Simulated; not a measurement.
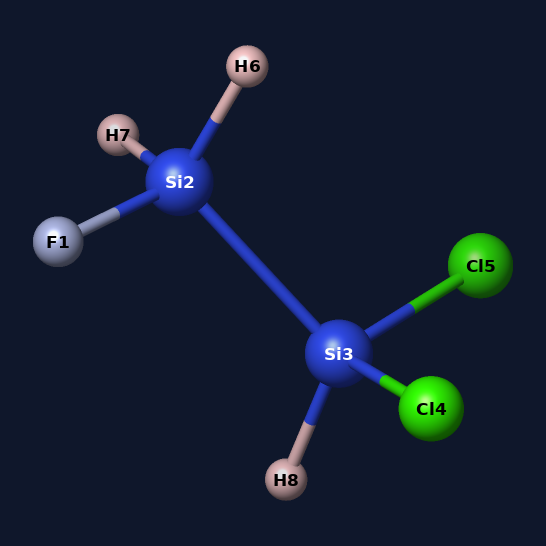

The atoms are numbered. The geometry was computed by an optimisation with PBE-D4/def2-SVP. No frequency run is at hand to confirm it as a minimum.

List the bonds and their lengths.

| bond | length (Å) | order |
| --- | --- | --- |
| F1–Si2 | 1.644 | single |
| Si2–Si3 | 2.351 | single |
| Si2–H6 | 1.502 | single |
| Si2–H7 | 1.503 | single |
| Si3–Cl4 | 2.079 | single |
| Si3–Cl5 | 2.084 | single |
| Si3–H8 | 1.499 | single |

Time and hardware: the run behind this (8 atoms in its input) took 6 s (wall time) on 4 threads of Intel Xeon at 2.6 GHz. The host was shared, so the time is rough. The program was a development build.
